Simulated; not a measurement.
# MgO: single-point calculation

The run: single-point calculation of MgO (4 atoms in the cell). Method and program: DFT, PBE, PAW with the program's default frozen-core files, scalar-relativistic, no spin polarisation.

It belongs to a series of runs on one base structure; here: bulk in the slab's orientation, PAW files. Figures and captions count atoms from 1; the log counts them from 0 in places.

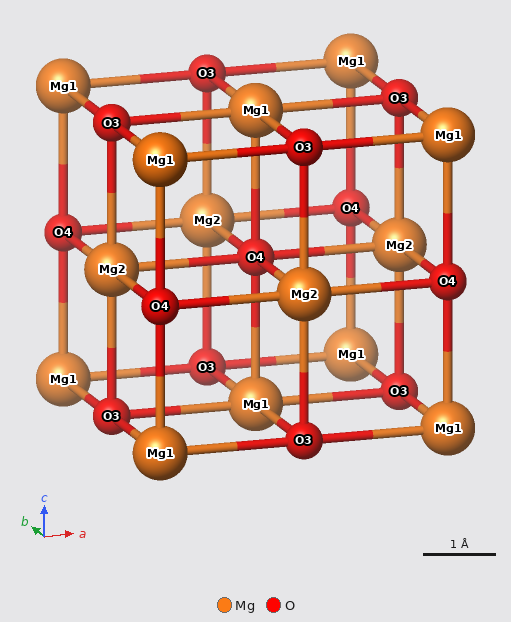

**Figure 1.** The structure as given in the input (ball-and-stick view of the cell 2 times as large as that of the calculation, set on its symmetry axes, seen slightly off an axis; atoms are numbered from 1 in the order of the input).

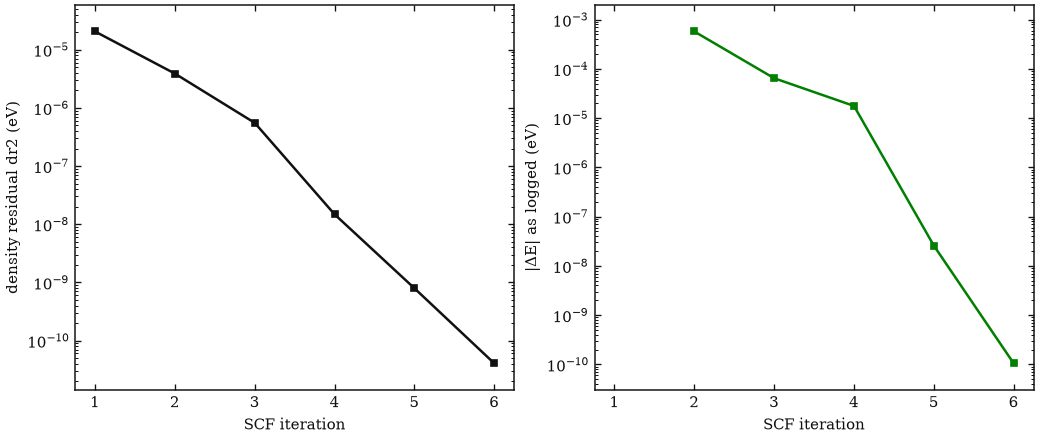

**Figure 2.** Convergence of the self-consistent field: density residual dr2 and size of the energy change against the SCF iteration. The residual falls at every step.

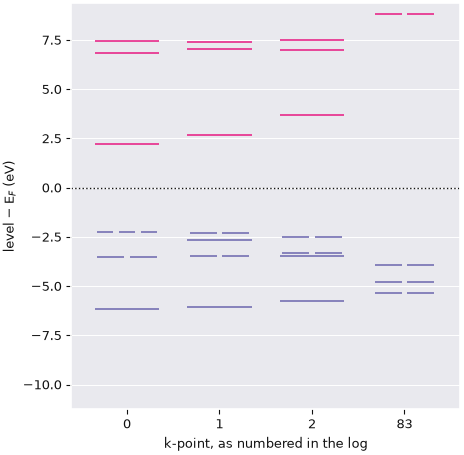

**Figure 3.** Kohn–Sham levels near the Fermi level (dotted) at the few k-points that the log prints; levels within 0.02 eV of each other stand side by side. Among these points the highest filled and lowest empty levels are 4.46 eV apart, which is the gap on the mesh.

The input and output of the run follow.

## Input file
```yaml
crystal:
  lattice:
    - [2.126941214, 2.126941214, 0.0]
    - [-2.126941214, 2.126941214, 0.0]
    - [0.0, 0.0, 4.253882428]
  atoms:
    - { symbol: Mg, position: [0.0, 0.0, 0.0] }
    - { symbol: Mg, position: [0.5, 0.5, 0.5] }
    - { symbol: O, position: [0.5, 0.5, 0.0] }
    - { symbol: O, position: [0.0, 0.0, 0.5] }
kpoints:
  mp_grid: { grid: [10, 10, 7] }
scf:
  occupations: { method: fermi_dirac, width: 0.02 }
hamiltonian:
  xc: pbe
  pseudopotentials: { kind: paw }
output:
  forces: true
  stress: true
  eigenvalues: true
```

Command:
```bash
dft run input.yaml --threads 2 --pin off --max-ram 4096MiB --backend cpu --events-out ev --progress --plain --runs-dir out
```

## The program's output
```
Engine: dft, aarch64-unknown-linux-gnu
Pseudopotentials: kind: paw
Pseudopotential: Mg, paw, valence charge 10, recommended cutoff 420 eV (normal), Mg.paw
Pseudopotential: O, paw, valence charge 6, recommended cutoff 420 eV (normal), O.paw
Functional definition: PBE
  parameter kappa = 0.804
  parameter beta = 0.06672455060314922
  exchange = pbe_x(kappa = kappa, mu = beta*pi^2/3)
  correlation = pbe_c(beta = beta)
Crystal: 4 atoms, lattice volume = 38.488 Å³
Basis set: ecut = 420 eV, 727 PW (Γ), exchange–correlation on 48×48×60 points (8 copies of the dense FFT grid, shifted against one another)
Bands: 20, of which v1, the nominal top of the filled ones, is band 16 counted from 1 (15 counted from 0)
Symmetry: 32 space group operations
Space group: Fm-3m (ITA 225), of the structure as read, at distance tolerance 3.4e-5 Å
k-points: 84 of 700
Non-local potential: Mg, projectors of the file, l = 0: 3, l = 1: 2, l = 2: 1
Non-local potential: O, projectors of the file, l = 0: 2, l = 1: 2, l = 2: 1
PAW form: soft (Blöchl's): semilocal exchange-correlation on the pseudo side does not see the compensation charge
PAW one-centre angular grid: Mg, 110 points (default); XC on 64 Gauss nodes
PAW one-centre angular grid: O, 110 points (default); XC on 64 Gauss nodes
Initial density: superposition of atomic densities (neutral atoms: chi_scale 0, normalization atom), corrected by the library's trained network
Initial wavefunctions: pseudopotential atomic-orbital guess
Functional: x = pbe(κ = 0.804, μ = 0.2195149727645171), c = pbe(β = 0.06672455060314922)
SCF iter   1: F=—  HF=-4988.277226 eV  |F-HF|=—  |Δ(HF+E_count)|=         —  Δρ=5.31e-4  dr2=2.06e-5  ethr=1.77e-3  ⟨swp⟩=5.9  Hψ=7511  notcnv=0
preconditioner: auto → none  [insulator: Δε(μ)=4.461 eV  Ē_g=15.628 eV  σ=0.020 eV  W_gap=1.00  n_scr=14 (ndim 8)  ℏωp=23.9 eV  f_vac=0.000  D(μ)=0.00/eV (n_scr^D=0)  ε∞_Penn≈3.3]
SCF iter   2: F=—  HF=-4988.277800 eV  |F-HF|=—  |Δ(HF+E_count)|=   5.75e-4  Δρ=2.65e-4  dr2=3.89e-6  ethr=6.45e-8  ⟨swp⟩=3.0  Hψ=4217  notcnv=0
SCF iter   3: F=—  HF=-4988.277865 eV  |F-HF|=—  |Δ(HF+E_count)|=   6.47e-5  Δρ=1.18e-4  dr2=5.53e-7  ethr=1.21e-8  ⟨swp⟩=3.0  Hψ=2876  notcnv=0
iter 4 did not close the SCF: its close was put off for the readings that it lacked (scf_convergence_deferred on its scf_iter line)
SCF iter   4: F=-4988.277883 eV  HF=-4988.277883 eV  |F-HF|=1.62e-8  |Δ(HF+E_count)|=   1.77e-5  Δρ=1.03e-5  dr2=1.48e-8  ethr=1.73e-9  ⟨swp⟩=2.0  Hψ=2856  notcnv=0
iter 5 did not close the SCF: its close was put off for the readings that it lacked (scf_convergence_deferred on its scf_iter line)
SCF iter   5: F=-4988.277883 eV  HF=-4988.277883 eV  |F-HF|=6.32e-10  |Δ(HF+E_count)|=   2.58e-8  Δρ=1.93e-6  dr2=7.93e-10  ethr=4.62e-11  ⟨swp⟩=2.0  Hψ=3024  notcnv=0
SCF iter   6: F=-4988.277883 eV  HF=-4988.277883 eV  |F-HF|=6.37e-11  |Δ(HF+E_count)|=  1.05e-10  Δρ=5.18e-7  dr2=4.06e-11  ethr=2.48e-12  ⟨swp⟩=1.3  Hψ=4747  notcnv=0
SCF 1 converged in 6 iterations: F = -4988.277883 eV  dr2 = 4.06e-11
  greatest PAW one-centre occupation: 1.000 electrons in one spin orbital (limit 2), on the Mg atom at site 1 (counted from 0), in its partial waves of l = 0
SCF converged after 6 iterations
Free energy (F): -4988.277883 eV
Harris-Foulkes:  -4988.277883 eV  (|F-HF|=6.37e-11)
Internal energy: -4988.277883 eV  (E = F + TS)
E sigma→0 (E₀):  -4988.277883 eV
Fermi energy:    10.017965 eV
--- Per-component energies (eV) ---
  E_band       = -597.341829
  E_kinetic    = 510.004485
  E_local      = -3242.058787  (includes V_loc(G=0)·N_el)
  E_nonlocal   = 285.510294
  E_hartree    = 1121.975655
  E_xc         = -210.044731
  E_vxc        = -269.131253  (∫ρ·V_xc dr)
  E_paw        = -900.288194  (= ΣΔE_a)
  E_vpaw       = -125.622570  (= ΣTr[D̂ρ^β])
  E_aug_tail   = 0.004943  (compensation charges beyond the density's cutoff)
  E_ewald      = -2553.381546
  E_smearing   = -0.000000  (= −TS)
  E_closure    = -0.000000  (closes the sum)
  Σ components = -4988.277883   (vs F -4988.277883, Δ=0.00e0)
--- Forces (eV/Å), atoms counted from 1 ---
  atom   1  Mg    -0.00000000     0.00000000     0.00000000
  atom   2  Mg     0.00000000     0.00000000     0.00000000
  atom   3  O      0.00000000    -0.00000000     0.00000000
  atom   4  O      0.00000000    -0.00000000     0.00000000
  max |Σ_I F_I| component: 3.90e-30 eV/Å
--- Stress (GPa, compression-positive) ---
       -0.007690      -0.000000       0.000000
       -0.000000      -0.007690       0.000000
        0.000000       0.000000      -0.008163
  P = ⅓ Tr σ = -0.0078 GPa (-0.078 kbar)
--- Band table (eV; the first three rows and the last of 84) ---
  k-point 0: bands = ["-64.6295", "-64.6196", "-31.4190", "-31.3797", "-31.3797", "-31.3540", "-31.3540", "-31.3540", "-9.3318", "-7.8781", "3.8396", "6.4732", "6.4732", "7.7730", "7.7730", "7.7730", "12.2332", "16.8799", "17.4469", "20.5687"]
  k-point 1: bands = ["-64.6290", "-64.6201", "-31.4161", "-31.3784", "-31.3784", "-31.3576", "-31.3553", "-31.3553", "-9.2611", "-7.9505", "3.9480", "6.5279", "6.5279", "7.3754", "7.6959", "7.6959", "12.6908", "17.0444", "17.3967", "20.6110"]
  k-point 2: bands = ["-64.6277", "-64.6215", "-31.4079", "-31.3748", "-31.3748", "-31.3675", "-31.3588", "-31.3588", "-9.0620", "-8.1537", "4.2797", "6.5222", "6.6851", "6.6851", "7.4886", "7.4886", "13.7318", "17.0082", "17.5367", "20.8899"]
  k-point 83: bands = ["-64.6196", "-64.6196", "-31.4036", "-31.4036", "-31.3949", "-31.3949", "-31.3813", "-31.3813", "-7.8223", "-7.8223", "4.6610", "4.6610", "5.2216", "5.2216", "6.0801", "6.0801", "18.8144", "18.8144", "19.4270", "19.4270"]
```

## Key numbers

```json
{"quantity": "outcome", "value": "converged"}
{"quantity": "space group (tolerance 0.01 Å)", "value": "Fm-3m (225)"}
{"quantity": "electrons treated", "value": "32"}
{"quantity": "free energy", "value": "−4988.2779 eV"}
{"quantity": "Fermi energy", "value": "10.018 eV"}
{"quantity": "gap on the k-point mesh", "value": "4.46 eV"}
{"quantity": "pressure", "value": "−0.01 GPa"}
{"quantity": "largest force (length of the vector)", "value": "under 0.001 eV/Å"}
{"quantity": "hardware", "value": "2 threads of Arm Neoverse V1, 24 GiB of memory available, shared host"}
{"quantity": "wall time", "value": "1.9 s (CPU time 3.7 s)"}
{"quantity": "peak memory", "value": "0.32 GiB"}
```
